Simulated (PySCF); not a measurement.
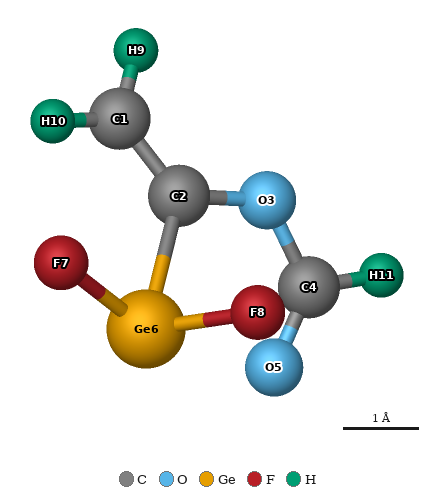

*The input geometry (ball-and-stick view, seen at a tilt; atoms are numbered from 1 in the order of the input). Sticks mark near contacts.*

# EPR calculation, with input and output: C3H3F2GeO2

System: C3H3F2GeO2, multiplicity 2.
Method: UKS B3LYP, def2-TZVP-core on Ge, pcH-1 on C F H O, non-relativistic, mean-field spin-orbit, GIAO (PySCF 2.14.0).

It belongs to a series of runs on one base structure; here: H removed from Ge.

**The input**
```
{"job": {"kind": "epr", "basis": "pcH-1"}, "charge": 0, "multiplicity": 2}
C     -0.725968     1.558079    -0.639204
C     -0.054691     0.514530    -0.216142
O      1.104510     0.547526     0.485213
C      1.860890    -0.534860     0.577613
O      1.669868    -1.581940     0.027901
Ge    -0.885156    -1.508060    -0.474179
F     -2.618812    -0.911555    -0.722482
F     -1.028211    -1.755070     1.329985
H     -0.374016     2.569075    -0.474725
H     -1.663200     1.431370    -1.150754
H      2.720212    -0.326423     1.230810
```

The first line tells a small driver script what to run in PySCF; the rest is the geometry in Å.

Command:
```bash
OMP_NUM_THREADS=1 python <driver script> task.json out
```

**Output**
```
UKS, coarse grid
  cycle   1  E = -2542.99045292  |g| = 1.61e+00
  cycle   2  E = -2541.44105622  |g| = 2.43e+00
  cycle   3  E = -2543.16387770  |g| = 7.35e-01
  cycle   4  E = -2543.31576221  |g| = 3.38e-01
  cycle   5  E = -2543.34899789  |g| = 1.22e-01
  cycle   6  E = -2543.35429062  |g| = 5.23e-02
  cycle   7  E = -2543.35520175  |g| = 1.48e-02
  cycle   8  E = -2543.35527372  |g| = 5.25e-03
  cycle   9  E = -2543.35528411  |g| = 2.22e-03
  cycle  10  E = -2543.35528565  |g| = 9.71e-04
UKS, final grid
  cycle   1  E = -2543.35533671  |g| = 1.41e-03
  cycle   2  E = -2543.35533464  |g| = 2.84e-03
  cycle   3  E = -2543.35533750  |g| = 2.39e-04
  cycle   4  E = -2543.35533753  |g| = 1.12e-04
  cycle   5  E = -2543.35533755  |g| = 1.05e-04
  cycle   6  E = -2543.35533757  |g| = 4.16e-05
  cycle   7  E = -2543.35533757  |g| = 2.57e-05
E = -2543.35533757 Eh   <S^2> = 0.7569 (exact 0.7500)
g shifts (ppm)      1          2          3
  rmc          -251       -251       -251
  gc             21         14          7
  oz_so       -5651        471       1376
  total       -5881        235       1132
hyperfine (MHz)  atom isotope    a_iso     a_fc   dipolar eigenvalues
    0   13C      15.32      15.32     -8.89     -0.64      9.53
    1   13C     181.42     181.43    -28.83    -19.95     48.78
    2   17O      -0.86      -0.86    -18.03      8.57      9.46
    3   13C      11.13      11.13     -1.42      0.07      1.35
    4   17O     -13.43     -13.40     -6.08      2.85      3.23
    5  73Ge    -388.83    -391.18    -41.39     18.97     22.42
    6   19F     101.47      93.77   -190.76   -165.77    356.54
    7   19F      61.84      53.94   -166.91   -144.34    311.25
    8    1H      45.54      45.54     -2.77     -0.45      3.22
    9    1H      13.02      13.02     -3.53     -1.76      5.29
   10    1H       0.51       0.51     -1.71     -0.75      2.47
```

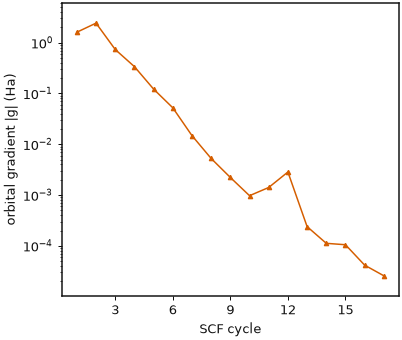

*Convergence of the self-consistent field: orbital gradient |g| against the SCF cycle.*

All cycles printed in the log are drawn one after another.

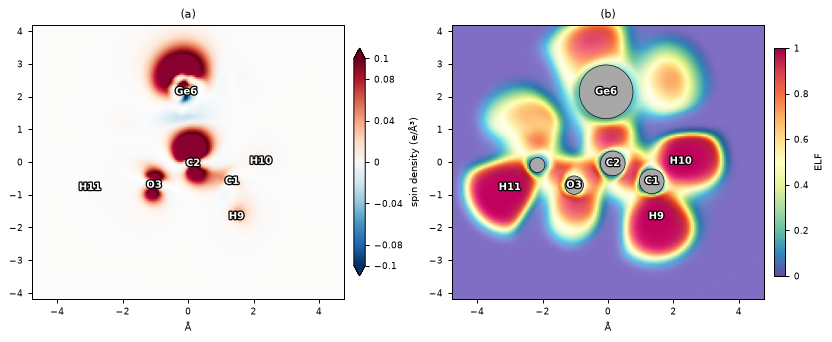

*(a) spin density; (b) electron localisation function on the plane of atoms C2, C1 and H9. Grey discs, where drawn, cover atomic cores.*

The section cuts through C, O, Ge and H sites. C–C (1.31 Å): the ELF peaks at about 0.90 between the atoms; a double or triple bond. C–Ge (2.20 Å): the ELF peaks at about 0.95 in the valence shell of C, 0.8 Å from its nucleus, and is about 0.80 at the midpoint. C–H (1.08 Å): the ELF climbs to about 1 towards the hydrogen, as it does in any bond to H (a covalent bond by its length). The unpaired spin (1 electron) lies mostly on Ge6 (about 0.5), C2 (about 0.2), F7 (about 0.1) and F8 (about 0.1), in electrons by Hirshfeld's partition.

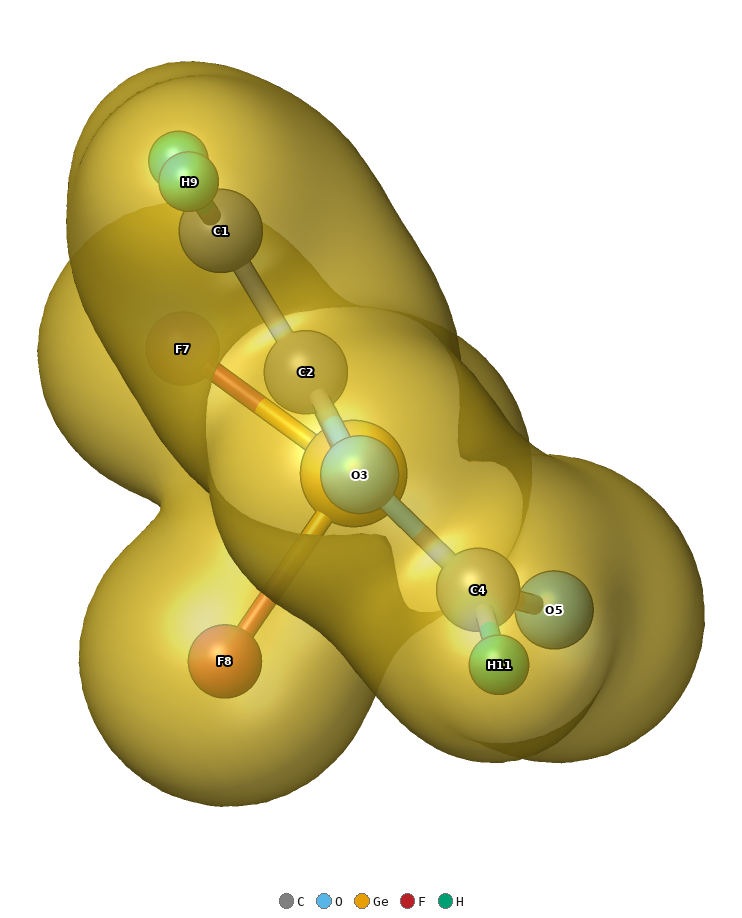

*Isosurface of the total electron density at 0.1 e/Å³ (yellow), seen at an oblique angle.*

At this value the surface is in one piece. On the grid the lowest density along these lines, outside the cores, is 2.9 e/Å³ (C–O, 1.20 Å), 2.4 e/Å³ (C–C, 1.31 Å), 0.77 e/Å³ (Ge–F, 1.83 Å) and 0.58 e/Å³ (C–Ge, 2.20 Å).

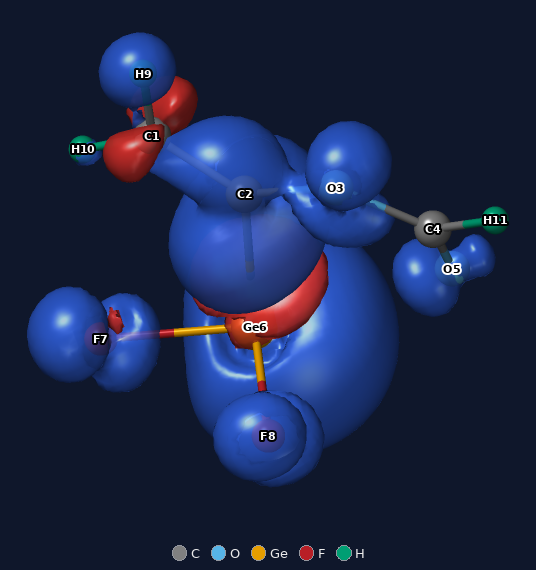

*Isosurfaces of the spin density (α minus β) at +0.01 (blue) and −0.01 e/Å³ (red), seen at a tilt.*

The unpaired spin (1 electron) lies mostly on Ge6 (about 0.5), C2 (about 0.2), F7 (about 0.1) and F8 (about 0.1), in electrons by Hirshfeld's partition.

**Results in brief**

```csv
quantity,value
outcome,converged
total energy,−2543.355338 hartree
⟨S²⟩,0.757
isotropic g,2.0008
hardware,"1 CPU thread, shared host"
wall time,2.6 min
peak memory,1.3 GiB
```

Hardware used: one thread of Arm Neoverse V2. The machine was shared with other jobs.
